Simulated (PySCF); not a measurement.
The calculation's input:

```
{"job": {"kind": "nmr", "xc": "PBE0", "basis": "pcSseg-1"}, "charge": 0, "multiplicity": 1}
C      2.832509     1.544237    -0.714713
C      1.721832     1.302227    -0.043602
C      1.514594     0.146245     0.878173
C      0.291121    -0.705175     0.466154
C      0.581060    -1.335358    -0.901381
C      0.134309    -1.840047     1.492117
B     -1.033782     0.202273     0.502313
N     -1.877176     0.337229    -0.599038
Si    -3.399077     1.169235    -0.772974
H      3.694329     0.901330    -0.633829
H      2.936215     2.393904    -1.368842
H      0.866361     1.959451    -0.142693
H      2.413064    -0.476506     0.902360
H      1.340631     0.532735     1.886489
H      0.718059    -0.566936    -1.660417
H     -0.233291    -1.992359    -1.204031
H      1.493004    -1.930593    -0.861730
H     -0.025426    -1.439050     2.490228
H      1.024526    -2.468264     1.511370
H     -0.719408    -2.465372     1.238078
H     -1.324926     0.769248     1.487640
H     -1.590375    -0.158543    -1.432301
H     -3.424112     1.662278    -2.153162
H     -3.450310     2.263327     0.191071
H     -4.494665     0.218631    -0.548148
```

Command:

```sh
OMP_NUM_THREADS=1 python probes_run.py task.json out
```

Geometry: GFN2-xTB.

Method: PBE0/pcSseg-1, SCF density, gas phase, non-relativistic (PySCF 2.14.0).

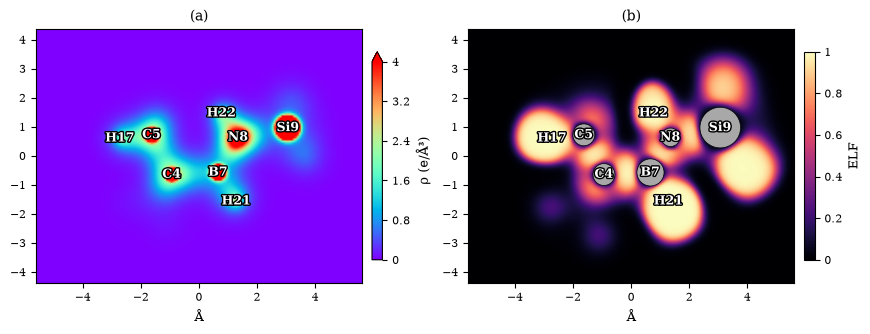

C6H16BNSi (SMILES C=CCC(C)(C)BN[SiH3]). (a) total electron density; (b) electron localisation function on the plane of atoms Si9, N8 and H22. Grey discs cover the atomic cores in the ELF map.

### Read the bonding off the picture.

- The section cuts through C, B, N, Si and H sites.
- B–N (1.39 Å): ρ is about 1.9 e/Å³ halfway; the ELF peaks at about 0.90 between the atoms (a short, strongly polar bond).
- C–B (1.61 Å): ρ at the midpoint is about 1.3 e/Å³; the ELF peaks at about 1 between the atoms (localised, covalent bonding).
- Si–N (1.74 Å): ρ at the midpoint is about 1.1 e/Å³; the ELF peaks at about 0.90 between the atoms (a polar covalent bond).
- N–H (1.01 Å): the density is about 2.8 e/Å³ at the midpoint; the ELF climbs to about 1 towards the hydrogen, as it does in any bond to H: a covalent bond by its length.
- C–H (1.09 Å): ρ is about 2 e/Å³ halfway; the ELF climbs to about 1 towards the hydrogen: a covalent bond by its length.

Cost: the PBE0/pcSseg-1 NMR shielding run behind this (25 atoms in its input) took 2.2 min on one thread of Arm Neoverse N1, with a peak memory of 1.1 GiB. The host was shared with other jobs.
